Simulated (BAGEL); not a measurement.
**HF/3-21G (density fitting with qzvpp-jkfit) run of BN2H3O (SMILES NBN=O)**

What is the vertical electron affinity of BN2H3O at HF/3-21G (density fitting with qzvpp-jkfit)? 

Program for the calculation: BAGEL 1.2.2.

1 further run of the same task is left out (set aside as unsound or not needed).

### 1 Starting point

BN2H3O has 7 atoms, charge 0, and is taken as a singlet. SMILES: `NBN=O`. The shape is that of a GFN2-xTB optimisation. This is one conformer, not always the lowest.

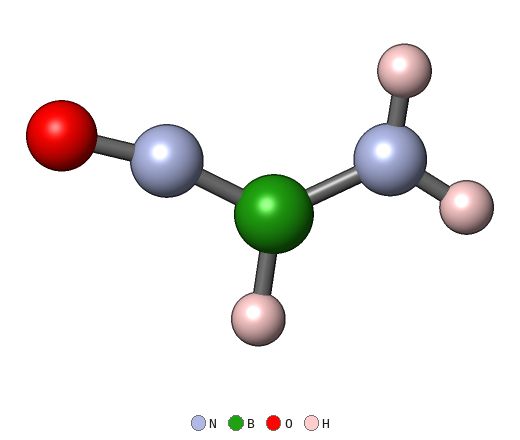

Viewed from a chosen angle; nitrogen light blue, boron green, oxygen red, hydrogen pink.

### 2 A single-point energy at HF/3-21G (density fitting with qzvpp-jkfit)

calc.json

```json
{ "bagel" : [

{
  "title" : "molecule",
  "basis" : "3-21g",
  "df_basis" : "qzvpp-jkfit",
  "angstrom" : "true",
  "geometry" : [
    { "atom" : "N", "xyz" : [   -0.784880,    0.812420,   -0.165400 ] },
    { "atom" : "B", "xyz" : [    0.263760,   -0.125890,   -0.272270 ] },
    { "atom" : "N", "xyz" : [    0.680290,   -1.001610,    0.632390 ] },
    { "atom" : "O", "xyz" : [    1.269260,   -1.825240,    1.286200 ] },
    { "atom" : "H", "xyz" : [   -1.026970,    1.440160,   -0.906780 ] },
    { "atom" : "H", "xyz" : [   -1.286590,    0.975180,    0.686960 ] },
    { "atom" : "H", "xyz" : [    0.885130,   -0.275010,   -1.261110 ] }
  ]
},
{ "title" : "hf" },
{ "title" : "print", "file" : "orbitals.molden", "orbitals" : "true" }

]}
```

Run with:

```sh
BAGEL_NUM_THREADS=1 BAGEL calc.json > calc.out
```

Log:

```text
* using 1 threads per process

  ===============================================================
  ===============================================================

  *** Geometry ***

  { "atom" : "N", "xyz" : [     -1.483208,      1.535251,     -0.312561 ] },
  { "atom" : "B", "xyz" : [      0.498434,     -0.237898,     -0.514516 ] },
  { "atom" : "N", "xyz" : [      1.285562,     -1.892769,      1.195044 ] },
  { "atom" : "O", "xyz" : [      2.398554,     -3.449204,      2.430566 ] },
  { "atom" : "H", "xyz" : [     -1.940692,      2.721508,     -1.713566 ] },
  { "atom" : "H", "xyz" : [     -2.431303,      1.842823,      1.298166 ] },
  { "atom" : "H", "xyz" : [      1.672653,     -0.519694,     -2.383153 ] },

  Number of auxiliary basis functions:      360

  Since a DF basis is specified, we compute 2- and 3-index integrals:
    o Being stored without compression. Storage requirement is 0.005 GB

  Number of basis functions:       42
  Number of electrons      :       30

    * METHOD: MOLECULE                             0.07

  *** RHF ***

  === Nuclear Repulsion ===
   100.8775602462

      * DIIS with orbital gradients will be used.

  === RHF iteration (3-21g) ===
      0       -208.83159664          0.02819170           0.01
      1       -208.90916298          0.01660524           0.01
      2       -208.93805662          0.00347808           0.01
      3       -208.94024980          0.00169976           0.01
      4       -208.94073761          0.00040779           0.01
      5       -208.94081813          0.00015816           0.01
      6       -208.94082623          0.00007614           0.01
      7       -208.94082852          0.00003213           0.01
      8       -208.94082911          0.00001596           0.01
      9       -208.94082926          0.00001284           0.01
     10       -208.94082946          0.00001079           0.01
     11       -208.94082965          0.00000954           0.01
     12       -208.94083013          0.00000596           0.01
     13       -208.94083035          0.00000211           0.01
     14       -208.94083037          0.00000075           0.01
     15       -208.94083037          0.00000026           0.01
     16       -208.94083037          0.00000009           0.01
     17       -208.94083037          0.00000005           0.01
     18       -208.94083037          0.00000002           0.01
     19       -208.94083037          0.00000001           0.01
     20       -208.94083037          0.00000001           0.01
     21       -208.94083037          0.00000001           0.01
     22       -208.94083037          0.00000001           0.01
    * SCF iteration converged.

    * Permanent dipole moment:
           (    0.652202,    -0.875633,     0.210850) a.u.

    * METHOD: HF                                   0.28

    * METHOD: PRINT                                0.00

  ===============================================================
```

Wall time 0.5 s (1 thread of Arm Neoverse V2, shared host).

### 3 The doublet anion

job.json

```json
{ "bagel" : [

{
  "title" : "molecule",
  "basis" : "3-21g",
  "df_basis" : "qzvpp-jkfit",
  "angstrom" : true,
  "geometry" : [
    { "atom" : "N", "xyz" : [   -0.784880,    0.812420,   -0.165400 ] },
    { "atom" : "B", "xyz" : [    0.263760,   -0.125890,   -0.272270 ] },
    { "atom" : "N", "xyz" : [    0.680290,   -1.001610,    0.632390 ] },
    { "atom" : "O", "xyz" : [    1.269260,   -1.825240,    1.286200 ] },
    { "atom" : "H", "xyz" : [   -1.026970,    1.440160,   -0.906780 ] },
    { "atom" : "H", "xyz" : [   -1.286590,    0.975180,    0.686960 ] },
    { "atom" : "H", "xyz" : [    0.885130,   -0.275010,   -1.261110 ] }
  ]
},
{
  "title" : "uhf",
  "charge" : -1,
  "nopen" : 1
},
{
  "title" : "print",
  "file" : "orbitals.molden",
  "orbitals" : true
}

]}
```

Run with:

```sh
BAGEL_NUM_THREADS=1 BAGEL job.json > job.out
```

Log:

```text
* using 1 threads per process

  ===============================================================
  ===============================================================

  *** Geometry ***

  { "atom" : "N", "xyz" : [     -1.483208,      1.535251,     -0.312561 ] },
  { "atom" : "B", "xyz" : [      0.498434,     -0.237898,     -0.514516 ] },
  { "atom" : "N", "xyz" : [      1.285562,     -1.892769,      1.195044 ] },
  { "atom" : "O", "xyz" : [      2.398554,     -3.449204,      2.430566 ] },
  { "atom" : "H", "xyz" : [     -1.940692,      2.721508,     -1.713566 ] },
  { "atom" : "H", "xyz" : [     -2.431303,      1.842823,      1.298166 ] },
  { "atom" : "H", "xyz" : [      1.672653,     -0.519694,     -2.383153 ] },

  Number of auxiliary basis functions:      360

  Since a DF basis is specified, we compute 2- and 3-index integrals:
    o Being stored without compression. Storage requirement is 0.005 GB

  Number of basis functions:       42
  Number of electrons      :       30

    * METHOD: MOLECULE                             0.07

  *** Open-shell HF ***

  === Nuclear Repulsion ===
   100.8775602462

      * DIIS with orbital gradients will be used.

  === UHF iteration (3-21g) ===
      0       -208.75974402          0.06307508           0.02
      1       -208.89248571          0.02729680           0.02
      2       -208.91539559          0.01376816           0.02
      3       -208.92230536          0.00201131           0.02
      4       -208.92301329          0.00098868           0.02
      5       -208.92342582          0.00069836           0.02
      6       -208.92380830          0.00031684           0.02
      7       -208.92395845          0.00012022           0.02
      8       -208.92401832          0.00005862           0.02
      9       -208.92404435          0.00002587           0.02
     10       -208.92405801          0.00002380           0.02
     11       -208.92407417          0.00002254           0.02
     12       -208.92408441          0.00002073           0.02
     13       -208.92411329          0.00001174           0.02
     14       -208.92411769          0.00000596           0.02
     15       -208.92411855          0.00000354           0.02
     16       -208.92411850          0.00000160           0.02
     17       -208.92411851          0.00000134           0.02
     18       -208.92411858          0.00000059           0.02
     19       -208.92411858          0.00000035           0.02
     20       -208.92411858          0.00000031           0.02
     21       -208.92411858          0.00000026           0.02
     22       -208.92411858          0.00000016           0.02
     23       -208.92411858          0.00000013           0.02
     24       -208.92411859          0.00000005           0.02
     25       -208.92411859          0.00000001           0.02
     26       -208.92411859          0.00000001           0.02
     27       -208.92411859          0.00000001           0.02
    * SCF iteration converged.

    * S^2 (UHF) is 0.8022

    * Permanent dipole moment:
           (    1.084975,    -1.225159,     0.144339) a.u.

    * METHOD: UHF                                  0.64

    * METHOD: PRINT                                0.00

  ===============================================================
```

It took 0.86 s on 1 thread of Arm Neoverse V2, shared host.

### 4 Results

Level: HF/3-21G (density fitting with qzvpp-jkfit).

| quantity | value |
| --- | --- |
| singlet BN2H3O: total energy | -208.94083 Eh |
| singlet BN2H3O: dipole moment | 2.83 D |
| singlet BN2H3O: HOMO energy | -9.51 eV |
| singlet BN2H3O: LUMO energy | 2.27 eV |
| singlet BN2H3O: HOMO–LUMO gap | 11.78 eV |
| doublet anion: total energy | -208.92412 Eh |
| doublet anion: ⟨S²⟩ | 0.802 |
| vertical electron affinity (to the doublet anion) | -0.455 eV |

The anion lies 0.45 eV (43.9 kJ/mol) above the neutral: the electron isn't bound at this level, and such a value depends on the basis. Without diffuse functions anions come out too high. Hartree–Fock misses the correlation that binds many anions.
